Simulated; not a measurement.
# imidazolate, between Au (111) faces with adatoms

Where do the molecule's levels lie against the Fermi level, and what passes?

Calculated with an electronic-structure code; DFT PBE, plane waves, PAW; relaxation of a junction, electrodes held but for their tips, in the first sound run; inputs show where later runs differ.

### Step 1. Starting point

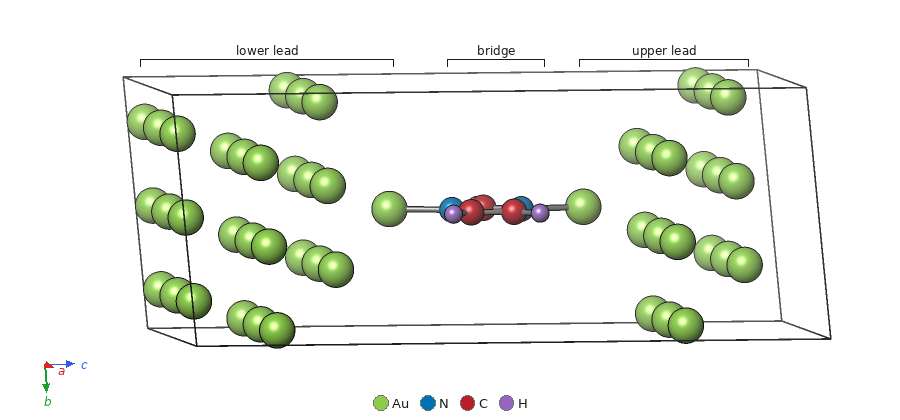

Start, viewed from the side, with the c axis across the page; gold green, nitrogen blue, carbon red, hydrogen purple.

The cell holds 55 atoms: 47 Au, 2 N, 3 C and 3 H. Its edges and angles: a = 8.825 Å, b = 8.825 Å, c = 20.269 Å, α = 90.0°, β = 90.0°, γ = 60.0°. Electrodes: Au (111) 3x3 face with an adatom; the apex atoms were set 6.195 Å apart; the free molecule is c1c[nH]cn1. Regions: lower lead, 28 atoms (28 Au); bridge, 8 atoms (2 N, 3 C and 3 H); upper lead, 19 atoms (19 Au). The structure is stacked along c, and the current runs across the ab planes.

### Step 2. Relaxing the junction

The bridge and the electrodes' tips relax, while 45 atoms stay at the lead's spacing, so that the ends still repeat as a lead.

The input, input.yaml:

```yaml
crystal:
  lattice:
    - [8.8246926292, 0.0, 0.0]
    - [4.4123463146, 7.6424079975, 0.0]
    - [0.0, 0.0, 20.2691965852]
  atoms:
    - { symbol: Au, position: [0.833333333, 0.833333333, 0.0] }
    - { symbol: Au, position: [0.833333333, 0.166666667, 0.0] }
    - { symbol: Au, position: [0.833333333, 0.5, 0.0] }
    - { symbol: Au, position: [0.166666667, 0.833333333, 0.0] }
    - { symbol: Au, position: [0.166666667, 0.166666667, 0.0] }
    - { symbol: Au, position: [0.166666667, 0.5, 0.0] }
    - { symbol: Au, position: [0.5, 0.833333333, 0.0] }
    - { symbol: Au, position: [0.5, 0.166666667, 0.0] }
    - { symbol: Au, position: [0.5, 0.5, 0.0] }
    - { symbol: Au, position: [0.944444444, 0.944444444, 0.118493948] }
    - { symbol: Au, position: [0.944444444, 0.277777778, 0.118493948] }
    - { symbol: Au, position: [0.944444444, 0.611111111, 0.118493948] }
    - { symbol: Au, position: [0.277777778, 0.944444444, 0.118493948] }
    - { symbol: Au, position: [0.277777778, 0.277777778, 0.118493948] }
    - { symbol: Au, position: [0.277777778, 0.611111111, 0.118493948] }
    - { symbol: Au, position: [0.611111111, 0.944444444, 0.118493948] }
    - { symbol: Au, position: [0.611111111, 0.277777778, 0.118493948] }
    - { symbol: Au, position: [0.611111111, 0.611111111, 0.118493948] }
    - { symbol: Au, position: [0.055555556, 0.055555556, 0.236987895] }
    - { symbol: Au, position: [0.055555556, 0.388888889, 0.236987895] }
    - { symbol: Au, position: [0.055555556, 0.722222222, 0.236987895] }
    - { symbol: Au, position: [0.388888889, 0.055555556, 0.236987895] }
    - { symbol: Au, position: [0.388888889, 0.388888889, 0.236987895] }
    - { symbol: Au, position: [0.388888889, 0.722222222, 0.236987895] }
    - { symbol: Au, position: [0.722222222, 0.055555556, 0.236987895] }
    - { symbol: Au, position: [0.722222222, 0.388888889, 0.236987895] }
    - { symbol: Au, position: [0.722222222, 0.722222222, 0.236987895] }
    - { symbol: Au, position: [0.5, 0.5, 0.347187267] }
    - { symbol: "N", position: [0.578629382, 0.500000011, 0.439601493] }
    - { symbol: C, position: [0.492519476, 0.499999958, 0.495601438] }
    - { symbol: "N", position: [0.577274682, 0.49999997, 0.548846546] }
    - { symbol: C, position: [0.723791124, 0.499999959, 0.526365319] }
    - { symbol: C, position: [0.727341707, 0.500000061, 0.45856008] }
    - { symbol: H, position: [0.369954585, 0.499999921, 0.494486759] }
    - { symbol: H, position: [0.818711384, 0.499999794, 0.560184847] }
    - { symbol: H, position: [0.819458281, 0.500000037, 0.423452276] }
    - { symbol: Au, position: [0.5, 0.5, 0.652812733] }
    - { symbol: Au, position: [0.277777778, 0.277777778, 0.763012105] }
    - { symbol: Au, position: [0.277777778, 0.611111111, 0.763012105] }
    - { symbol: Au, position: [0.277777778, 0.944444444, 0.763012105] }
    - { symbol: Au, position: [0.611111111, 0.277777778, 0.763012105] }
    - { symbol: Au, position: [0.611111111, 0.611111111, 0.763012105] }
    - { symbol: Au, position: [0.611111111, 0.944444444, 0.763012105] }
    - { symbol: Au, position: [0.944444444, 0.277777778, 0.763012105] }
    - { symbol: Au, position: [0.944444444, 0.611111111, 0.763012105] }
    - { symbol: Au, position: [0.944444444, 0.944444444, 0.763012105] }
    - { symbol: Au, position: [0.388888889, 0.388888889, 0.881506052] }
    - { symbol: Au, position: [0.388888889, 0.722222222, 0.881506052] }
    - { symbol: Au, position: [0.388888889, 0.055555556, 0.881506052] }
    - { symbol: Au, position: [0.722222222, 0.388888889, 0.881506052] }
    - { symbol: Au, position: [0.722222222, 0.722222222, 0.881506052] }
    - { symbol: Au, position: [0.722222222, 0.055555556, 0.881506052] }
    - { symbol: Au, position: [0.055555556, 0.388888889, 0.881506052] }
    - { symbol: Au, position: [0.055555556, 0.722222222, 0.881506052] }
    - { symbol: Au, position: [0.055555556, 0.055555556, 0.881506052] }
kpoints:
  mp_grid: { grid: [2, 2, 1] }
scf:
  occupations: { method: fermi_dirac, width: 0.1 }
hamiltonian:
  xc: pbe
relax:
  constraints:
    - { sites: [0, 1, 2, 3, 4, 5, 6, 7, 8, 9, 10, 11, 12, 13, 14, 15, 16, 17, 18, 19, 20, 21, 22, 23, 24, 25, 26, 37, 38, 39, 40, 41, 42, 43, 44, 45, 46, 47, 48, 49, 50, 51, 52, 53, 54] }
  f_tol: 0.05
  max_steps: 35
```

On the command line:

```bash
$ dft run input.yaml --threads 4 --pin off --max-ram 16384MiB --backend cpu --events-out ev --progress --plain --runs-dir out
```

Numbers of over 12 decimals in the logs are rounded to 6 here.

The log of the run:

```text
Engine: dft, x86_64-unknown-linux-gnu
Pseudopotentials: kind: paw
Pseudopotential: Au, paw, valence charge 19, recommended cutoff 420 eV (normal), Au.paw
Pseudopotential: N, paw, valence charge 5, recommended cutoff 420 eV (normal), N.paw
Pseudopotential: C, paw, valence charge 4, recommended cutoff 420 eV (normal), C.paw
Pseudopotential: H, paw, valence charge 1, recommended cutoff 420 eV (normal), H.paw
Functional definition: PBE
  parameter kappa = 0.804
  parameter beta = 0.066725
  exchange = pbe_x(kappa = kappa, mu = beta*pi^2/3)
  correlation = pbe_c(beta = beta)
Crystal: 55 atoms, lattice volume = 1366.993 Å³
Basis set: ecut = 420 eV, 26713 PW (Γ), exchange–correlation on 120×120×288 points (8 copies of the dense FFT grid, shifted against one another)
Bands: 551, of which v1, the nominal top of the filled ones, is band 459 counted from 1 (458 counted from 0)
Symmetry: 1 space group operations
Space group: P1 (ITA 1), of the structure as read, at distance tolerance 1.1e-4 Å
k-points: 4
Non-local potential: Au, projectors of the file, l = 0: 3, l = 1: 2, l = 2: 2, l = 3: 1
Non-local potential: N, projectors of the file, l = 0: 2, l = 1: 2, l = 2: 1
Non-local potential: C, projectors of the file, l = 0: 2, l = 1: 2, l = 2: 1
Non-local potential: H, projectors of the file, l = 0: 2, l = 1: 1
PAW form: soft (Blöchl's): semilocal exchange-correlation on the pseudo side does not see the compensation charge
PAW one-centre angular grid: Au, 590 points (default); XC on 64 Gauss nodes
PAW one-centre angular grid: N, 110 points (default); XC on 64 Gauss nodes
PAW one-centre angular grid: C, 110 points (default); XC on 64 Gauss nodes
PAW one-centre angular grid: H, 110 points (default); XC on 64 Gauss nodes
Initial density: superposition of atomic densities (neutral atoms: chi_scale 0, normalization atom), corrected by the library's trained network
Initial wavefunctions: pseudopotential atomic-orbital guess
Functional: x = pbe(κ = 0.804, μ = 0.219515), c = pbe(β = 0.066725)
SCF iter   1: F=—  HF=-619578.926917 eV  |F-HF|=—  |Δ(HF+E_count)|=         —  Δρ=4.83e-3  dr2=3.63e0  ethr=1.77e-3  ⟨swp⟩=6.0  Hψ=8267  notcnv=0  defer=91
preconditioner: auto → LDOS  [metal: Δε(μ)=0.096 eV  Ē_g=9.043 eV  σ=0.100 eV  W_gap=0.23  n_scr=400 (ndim 8)  ℏωp=23.4 eV  f_vac=0.307  D(μ)=34.03/eV (n_scr^D=210)  β→1.0]
SCF iter   2: F=—  HF=-619578.790123 eV  |F-HF|=—  |Δ(HF+E_count)|=   1.37e-1  Δρ=4.39e-3  dr2=4.54e-1  ethr=3.95e-4  ⟨swp⟩=2.0  Hψ=3722  notcnv=0  defer=248
SCF iter   3: F=—  HF=-619578.692882 eV  |F-HF|=—  |Δ(HF+E_count)|=   9.72e-2  Δρ=1.49e-3  dr2=1.49e-1  ethr=4.95e-5  ⟨swp⟩=3.0  Hψ=4610  notcnv=0  defer=218
SCF iter   4: F=—  HF=-619578.679735 eV  |F-HF|=—  |Δ(HF+E_count)|=   1.31e-2  Δρ=6.31e-4  dr2=3.96e-2  ethr=1.62e-5  ⟨swp⟩=2.0  Hψ=3005  notcnv=0  defer=218
SCF iter   5: F=—  HF=-619578.679682 eV  |F-HF|=—  |Δ(HF+E_count)|=   5.30e-5  Δρ=2.60e-4  dr2=4.66e-3  ethr=4.32e-6  ⟨swp⟩=2.0  Hψ=3201  notcnv=0  defer=221
SCF iter   6: F=—  HF=-619578.679254 eV  |F-HF|=—  |Δ(HF+E_count)|=   4.28e-4  Δρ=8.43e-5  dr2=4.19e-4  ethr=5.07e-7  ⟨swp⟩=2.5  Hψ=3082  notcnv=0  defer=224
SCF iter   7: F=-619578.679151 eV  HF=-619578.679199 eV  |F-HF|=4.79e-5  |Δ(HF+E_count)|=   5.49e-5  Δρ=3.43e-5  dr2=5.52e-5  ethr=6.81e-9  ⟨swp⟩=3.0  Hψ=7184  notcnv=0
SCF 1 converged in 7 iterations: F = -619578.679151 eV  dr2 = 5.52e-5
  greatest PAW one-centre occupation: 1.000 electrons in one spin orbital (limit 2), on the Au atom at site 38 (counted from 0), in its partial waves of l = 0
relax step   1: F+E_penalty+E_count = -619578.67915133 eV  Δ(F+E_penalty+E_count) = +0.000e0 eV  max|allowed force component| = 1.501e0 eV/Å  Δτ_max = 0.0000 Å  (7 SCF iters, dr2 threshold 6.25e-5 eV, accepted)
Initial density: handed on by an earlier stage of this run
Initial wavefunctions: those handed on with the density
iter 1 solved again at ethr=6.95e-5 eV; its pass at ethr=3.10e-3 eV (dr2=6.38e-1 eV) is discarded
SCF iter   1: F=—  HF=-619578.966304 eV  |F-HF|=—  |Δ(HF+E_count)|=         —  Δρ=1.03e-2  dr2=6.48e-1  ethr=6.95e-5  ⟨swp⟩=2.0  Hψ=8179  notcnv=0  defer=225
preconditioner: auto → LDOS  [metal: Δε(μ)=0.114 eV  Ē_g=9.137 eV  σ=0.100 eV  W_gap=0.27  n_scr=400 (ndim 8)  ℏωp=23.4 eV  f_vac=0.308  D(μ)=31.00/eV (n_scr^D=174)  β→1.0]
SCF iter   2: F=—  HF=-619578.916664 eV  |F-HF|=—  |Δ(HF+E_count)|=   4.96e-2  Δρ=3.55e-3  dr2=2.38e-1  ethr=6.95e-5  ⟨swp⟩=3.0  Hψ=4116  notcnv=0  defer=225
SCF iter   3: F=—  HF=-619578.870721 eV  |F-HF|=—  |Δ(HF+E_count)|=   4.59e-2  Δρ=2.02e-3  dr2=9.11e-2  ethr=2.59e-5  ⟨swp⟩=3.0  Hψ=4556  notcnv=0  defer=229
SCF iter   4: F=—  HF=-619578.851615 eV  |F-HF|=—  |Δ(HF+E_count)|=   1.91e-2  Δρ=4.04e-4  dr2=3.48e-3  ethr=9.92e-6  ⟨swp⟩=2.8  Hψ=3944  notcnv=0  defer=242
SCF iter   5: F=—  HF=-619578.850860 eV  |F-HF|=—  |Δ(HF+E_count)|=   7.56e-4  Δρ=1.07e-4  dr2=3.31e-4  ethr=3.79e-7  ⟨swp⟩=3.0  Hψ=4289  notcnv=0  defer=242
SCF iter   6: F=-619578.850760 eV  HF=-619578.850813 eV  |F-HF|=5.26e-5  |Δ(HF+E_count)|=   4.71e-5  Δρ=2.94e-5  dr2=5.64e-5  ethr=1.09e-8  ⟨swp⟩=3.0  Hψ=7092  notcnv=0
SCF 2 converged in 6 iterations: F = -619578.850760 eV  dr2 = 5.64e-5
  greatest PAW one-centre occupation: 1.000 electrons in one spin orbital (limit 2), on the Au atom at site 22 (counted from 0), in its partial waves of l = 0
relax step   2: F+E_penalty+E_count = -619578.85076009 eV  Δ(F+E_penalty+E_count) = -1.716e-1 eV  max|allowed force component| = 8.258e-1 eV/Å  Δτ_max = 0.1641 Å  (6 SCF iters, dr2 threshold 1.00e-4 eV, accepted)
SCF iter   1: F=—  HF=-619578.878279 eV  |F-HF|=—  |Δ(HF+E_count)|=         —  Δρ=5.05e-3  dr2=2.02e-1  ethr=1.80e-4  ⟨swp⟩=5.8  Hψ=5501  notcnv=0  defer=248
preconditioner: auto → LDOS  [metal: Δε(μ)=0.115 eV  Ē_g=9.136 eV  σ=0.100 eV  W_gap=0.27  n_scr=400 (ndim 8)  ℏωp=23.4 eV  f_vac=0.308  D(μ)=31.01/eV (n_scr^D=174)  β→1.0]
SCF iter   2: F=—  HF=-619578.873242 eV  |F-HF|=—  |Δ(HF+E_count)|=   5.04e-3  Δρ=2.32e-3  dr2=1.06e-1  ethr=2.20e-5  ⟨swp⟩=3.0  Hψ=4664  notcnv=0  defer=252
SCF iter   3: F=—  HF=-619578.850544 eV  |F-HF|=—  |Δ(HF+E_count)|=   2.27e-2  Δρ=1.17e-3  dr2=2.89e-2  ethr=1.16e-5  ⟨swp⟩=4.0  Hψ=4076  notcnv=0  defer=252
SCF iter   4: F=—  HF=-619578.846685 eV  |F-HF|=—  |Δ(HF+E_count)|=   3.86e-3  Δρ=2.27e-4  dr2=1.40e-3  ethr=3.15e-6  ⟨swp⟩=3.0  Hψ=3928  notcnv=0  defer=248
SCF iter   5: F=—  HF=-619578.846458 eV  |F-HF|=—  |Δ(HF+E_count)|=   2.27e-4  Δρ=5.94e-5  dr2=1.71e-4  ethr=1.52e-7  ⟨swp⟩=3.0  Hψ=4092  notcnv=0  defer=248
[...]
relax step   5: F+E_penalty+E_count = -619578.88806245 eV  Δ(F+E_penalty+E_count) = -4.083e-3 eV  max|allowed force component| = 1.447e-2 eV/Å  Δτ_max = 0.0256 Å  (8 SCF iters, accepted)
SCF converged after 8 iterations
Free energy (F): -619578.888062 eV
Harris-Foulkes:  -619578.888062 eV  (|F-HF|=3.49e-8)
Internal energy: -619577.901564 eV  (E = F + TS)
E sigma→0 (E₀):  -619578.394813 eV
Entropy (-TS):   -0.986499 eV (-17.936 meV/atom)
Fermi energy:    10.332880 eV
--- Per-component energies (eV) ---
  E_band       = -18536.273512
  E_kinetic    = 28956.721468
  E_local      = -559004.200308  (includes V_loc(G=0)·N_el)
  E_nonlocal   = 3676.443522
  E_hartree    = 269075.971160
  E_xc         = -10971.849962
  E_vxc        = -13251.288704  (∫ρ·V_xc dr)
  E_paw        = -456775.795299  (= ΣΔE_a)
  E_vpaw       = -17065.955618  (= ΣTr[D̂ρ^β])
  E_aug_tail   = 0.061906  (compensation charges beyond the density's cutoff)
  E_ewald      = 105464.745951
  E_smearing   = -0.986499  (= −TS)
  E_closure    = 0.000000  (closes the sum)
  Σ components = -619578.888062   (vs F -619578.888062, Δ=0.00e0)
--- Forces (eV/Å), atoms counted from 1 ---
  atom   1  Au    -0.00072892     0.00352022    -0.02992836
  atom   2  Au     0.00578874    -0.00956364    -0.00161676
  atom   3  Au     0.00476720    -0.00001837     0.00009790
  atom   4  Au    -0.00506044     0.01158031     0.00000596
  atom   5  Au    -0.00084275    -0.00357252     0.02980179
  atom   6  Au    -0.00838964     0.00000314     0.00003408
  atom   7  Au     0.00573563     0.00961063     0.00166802
  atom   8  Au    -0.00510411    -0.01156103    -0.00003795
  atom   9  Au     0.00609662     0.00000554    -0.00007597
  atom  10  Au    -0.01332613    -0.00684378    -0.22288510
  atom  11  Au    -0.07216395     0.04122260    -0.17248896
  atom  12  Au    -0.00273944     0.01707785    -0.23172154
  atom  13  Au    -0.00025505    -0.09271259    -0.15836152
  atom  14  Au     0.09334263     0.05474362    -0.15384718
  atom  15  Au    -0.00416591    -0.00577271    -0.35033509
  atom  16  Au     0.01295976    -0.01009566    -0.22083170
  atom  17  Au    -0.01193809    -0.00210823    -0.33423141
  atom  18  Au     0.00434365     0.00883225    -0.31837811
  atom  19  Au    -0.00315670     0.01199326     0.10815446
  atom  20  Au    -0.02669414     0.00137800     0.10898515
  atom  21  Au    -0.06360387     0.03872369     0.16231520
  atom  22  Au    -0.00629591    -0.01321979     0.08971752
  atom  23  Au    -0.13600098    -0.02795229     0.24774637
  atom  24  Au    -0.05765715     0.17006470     0.22814517
  atom  25  Au     0.00704212    -0.09874064     0.14062861
  atom  26  Au     0.19123161    -0.12899227     0.18435196
  atom  27  Au     0.09185997     0.04632503     0.13549223
  atom  28  Au    -0.00124440     0.00009906     0.00033197
  atom  29  N     -0.00208115    -0.00539222    -0.00104086
  atom  30  C      0.00375075     0.00076013     0.00440359
  atom  31  N      0.00860555     0.00244535    -0.00932003
  atom  32  C     -0.00386394    -0.00165509     0.00908170
  atom  33  C      0.00269921     0.00171965    -0.00132884
  atom  34  H     -0.01447465    -0.00105185     0.00693811
  atom  35  H     -0.00656383    -0.00203942     0.00306678
  atom  36  H      0.00012805     0.00205037     0.00394618
  atom  37  Au    -0.00144322     0.00126288     0.00090113
  atom  38  Au    -0.06363286    -0.03872944    -0.16186315
  atom  39  Au    -0.12955527     0.02374882    -0.25761283
  atom  40  Au     0.00684584     0.09885355    -0.14065824
[...]
atom  44  Au     0.09149050    -0.04628832    -0.13596479
  atom  45  Au    -0.02578032    -0.00139358    -0.10889243
  atom  46  Au    -0.00603604     0.01271144    -0.09015905
  atom  47  Au    -0.00406422     0.00569631     0.35009896
  atom  48  Au    -0.01182336     0.00214231     0.33409215
  atom  49  Au    -0.01309082     0.00657094     0.22291198
  atom  50  Au     0.00449619    -0.00896018     0.31889634
  atom  51  Au    -0.07243501    -0.04126645     0.17204574
  atom  52  Au    -0.00047744     0.09294419     0.15825095
  atom  53  Au    -0.00302483    -0.01700189     0.23171665
  atom  54  Au     0.09319724    -0.05485391     0.15397953
  atom  55  Au     0.01298588     0.01034397     0.22080253
  max |Σ_I F_I| component: 1.18e-4 eV/Å
--- Relaxed structure (5 steps of the walk, 4 accepted, 0 SCFs on fresh bases) ---
  F+E_penalty+E_count = -619578.88806245 eV   max|allowed force component| = 1.447e-2 eV/Å
  atoms:
    - { symbol: Au, position: [0.833333333, 0.833333, 0.0] }
    - { symbol: Au, position: [0.833333, 0.166667, 0.0] }
    - { symbol: Au, position: [0.833333, 0.500000, 0.0] }
    - { symbol: Au, position: [0.166667, 0.833333, 0.0] }
    - { symbol: Au, position: [0.166667, 0.166667, 0.0] }
    - { symbol: Au, position: [0.166667, 0.500000, 0.0] }
    - { symbol: Au, position: [0.500000, 0.833333, 0.0] }
    - { symbol: Au, position: [0.500000, 0.166667, 0.0] }
    - { symbol: Au, position: [0.500000, 0.500000, 0.0] }
    - { symbol: Au, position: [0.944444444, 0.944444, 0.118493948] }
    - { symbol: Au, position: [0.944444, 0.277777778, 0.118493948] }
    - { symbol: Au, position: [0.944444, 0.611111111, 0.118493948] }
    - { symbol: Au, position: [0.277778, 0.944444, 0.118493948] }
    - { symbol: Au, position: [0.277778, 0.277777778, 0.118493948] }
    - { symbol: Au, position: [0.277778, 0.611111111, 0.118493948] }
    - { symbol: Au, position: [0.611111, 0.944444, 0.118493948] }
    - { symbol: Au, position: [0.611111, 0.277777778, 0.118493948] }
    - { symbol: Au, position: [0.611111111, 0.611111111, 0.118493948] }
    - { symbol: Au, position: [0.055555556, 0.055556, 0.236988] }
    - { symbol: Au, position: [0.055556, 0.388889, 0.236988] }
    - { symbol: Au, position: [0.055556, 0.722222222, 0.236988] }
    - { symbol: Au, position: [0.388889, 0.055556, 0.236988] }
    - { symbol: Au, position: [0.388889, 0.388889, 0.236988] }
    - { symbol: Au, position: [0.388889, 0.722222222, 0.236988] }
    - { symbol: Au, position: [0.722222222, 0.055556, 0.236988] }
    - { symbol: Au, position: [0.722222, 0.388889, 0.236988] }
    - { symbol: Au, position: [0.722222, 0.722222222, 0.236988] }
    - { symbol: Au, position: [0.493046, 0.498811, 0.345257] }
    - { symbol: N, position: [0.557236, 0.500936, 0.444999] }
    - { symbol: C, position: [0.471525, 0.500850, 0.499920] }
    - { symbol: N, position: [0.557966, 0.499990, 0.554781] }
    - { symbol: C, position: [0.707033, 0.499604, 0.533624] }
    - { symbol: C, position: [0.706669, 0.499948, 0.465965] }
    - { symbol: H, position: [0.348449, 0.501484, 0.499908] }
    - { symbol: H, position: [0.801075, 0.499175, 0.568121] }
    - { symbol: H, position: [0.800372, 0.499522, 0.431296] }
    - { symbol: Au, position: [0.492418, 0.501281, 0.654648] }
    - { symbol: Au, position: [0.277778, 0.277777778, 0.763012] }
    - { symbol: Au, position: [0.277778, 0.611111111, 0.763012] }
    - { symbol: Au, position: [0.277778, 0.944444, 0.763012] }
    - { symbol: Au, position: [0.611111, 0.277777778, 0.763012] }
    - { symbol: Au, position: [0.611111111, 0.611111111, 0.763012] }
    - { symbol: Au, position: [0.611111, 0.944444, 0.763012] }
    - { symbol: Au, position: [0.944444, 0.277777778, 0.763012] }
    - { symbol: Au, position: [0.944444, 0.611111111, 0.763012] }
    - { symbol: Au, position: [0.944444444, 0.944444, 0.763012] }
    - { symbol: Au, position: [0.388889, 0.388889, 0.881506052] }
    - { symbol: Au, position: [0.388889, 0.722222222, 0.881506052] }
    - { symbol: Au, position: [0.388889, 0.055556, 0.881506052] }
    - { symbol: Au, position: [0.722222, 0.388889, 0.881506052] }
    - { symbol: Au, position: [0.722222, 0.722222222, 0.881506052] }
    - { symbol: Au, position: [0.722222222, 0.055556, 0.881506052] }
    - { symbol: Au, position: [0.055556, 0.388889, 0.881506052] }
    - { symbol: Au, position: [0.055556, 0.722222222, 0.881506052] }
    - { symbol: Au, position: [0.055555556, 0.055556, 0.881506052] }
```

Elapsed: 2.4 min, on 4 threads of Intel Xeon 6975P-C (Granite Rapids), shared host; peak memory 10 GiB.

[end of part 1 of 3]

[Logs are printed without paths, hosts, clocks, repeated set-up lines and the standing remarks that a program may print on its own settings, such as how far it seeks lower states.]

[Hosts, paths, dates, database ids (printed as entryN), source tags and the programs' standing remarks are cut or masked in the printed files.]
